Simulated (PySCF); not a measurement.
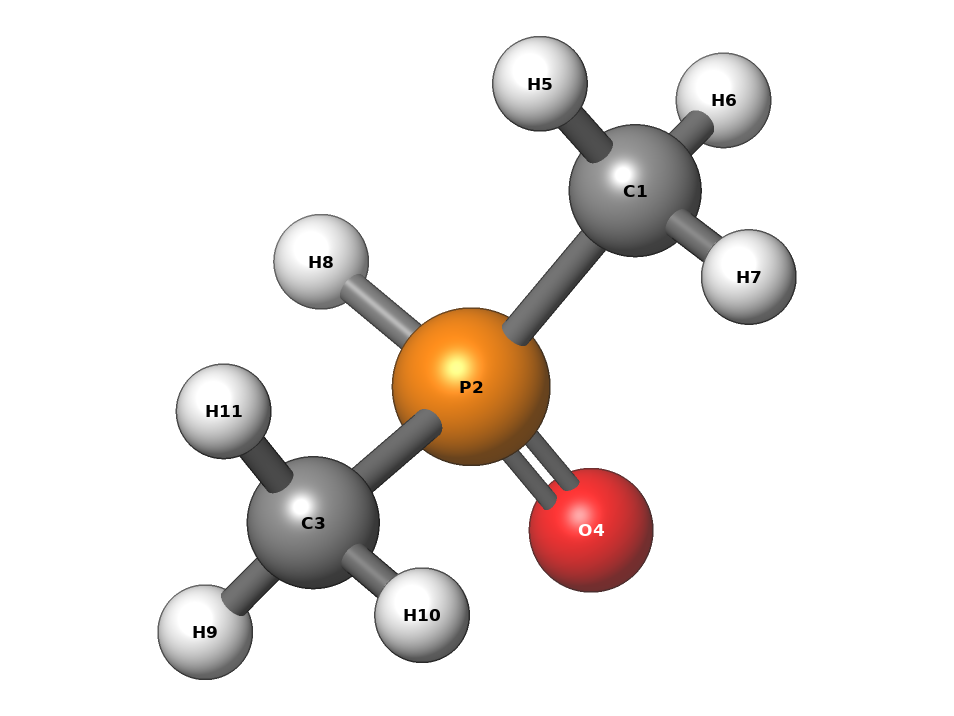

Computed geometry: GFN2-xTB optimisation. No frequency run is at hand to confirm it as a minimum. Method: B3LYP/pcJ-1 indirect spin-spin coupling, non-relativistic, gas phase (PySCF 2.14.0). Isotopes: 13C, 1H, 17O, 31P.

Give the spin–spin coupling constants of these pairs, with the number of bonds between them: C1/P2, P2/H8, P2/C3, P2/O4, P2/H11, P2/H6, P2/H10, P2/H5.

```tsv
pair	bonds apart	J (Hz)
C1, P2	1	56.2
P2, H8	1	446.1
P2, C3	1	56.3
P2, O4	1	219.9
P2, H11	2	0.9
P2, H6	2	−12.9
P2, H10	2	−15.5
P2, H5	2	0.9
```

The geometry is semi-empirical. Around P such bond lengths and angles can be off by a tenth of an ångström or more and by several degrees, and values that hang on the shape move with them.

Timing: the B3LYP/pcJ-1 indirect spin-spin coupling run behind this (11 atoms in its input) needed 14 s of wall time on one thread (processor not recorded).
